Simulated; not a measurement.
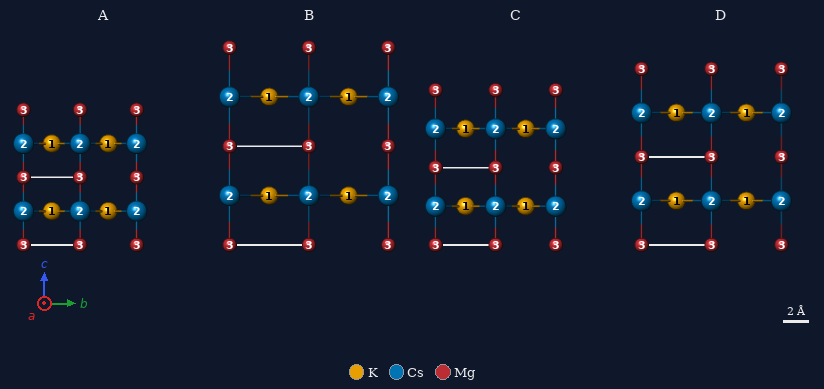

4 geometries from one relaxation of crystalline CsKMg (a generated structure, set up in P4/mmm) (coarse preliminary run), in shuffled order. A ball-and-stick model of the cell of the calculation, repeated 1 × 2 × 2 with one cell outlined, seen along the a axis.

Method: DFT PBE, scalar-relativistic, plane waves, PAW. Settings: plane-wave cutoff 420 eV; k-point mesh 4 × 4 × 4; occupations gaussian; smearing width 0.1 eV; no spin polarisation; cell and atoms relaxed; force threshold 0.04 eV/Å; at most 70 steps.

### Put them in the order of the run, from the start to the converged end.

A, C, D, B. They are steps 0, 3, 7, 13, at +832 meV per atom, +423 meV per atom, +150 meV per atom relative to the last. After 11 accepted moves (13 points after the start) the energy has fallen by 832 meV per atom. All forces vanish by symmetry, so only the cell relaxes. The pressure goes from 6.99 to 0.06 GPa. At 2 points the geometry stayed and the basis and grid were re-selected for the new cell (energy shift of 67.7 meV per atom at most each time). The atoms keep their places relative to the cell (all moves are under 0.005 Å). The volume changes by +187.7 %, with a = b 4.568 → 6.409 Å (+40.3 %), c 5.451 → 7.964 Å (+46.1 %). Among the contacts that change: K1–Cs2 3.230 → 4.532 Å, Cs2–Mg3 2.725 → 3.982 Å. The space group stays P4/mmm (No. 123). Cost: 43 s on 1 thread of Arm Neoverse V2, on a shared host, peak memory 0.51 GiB.
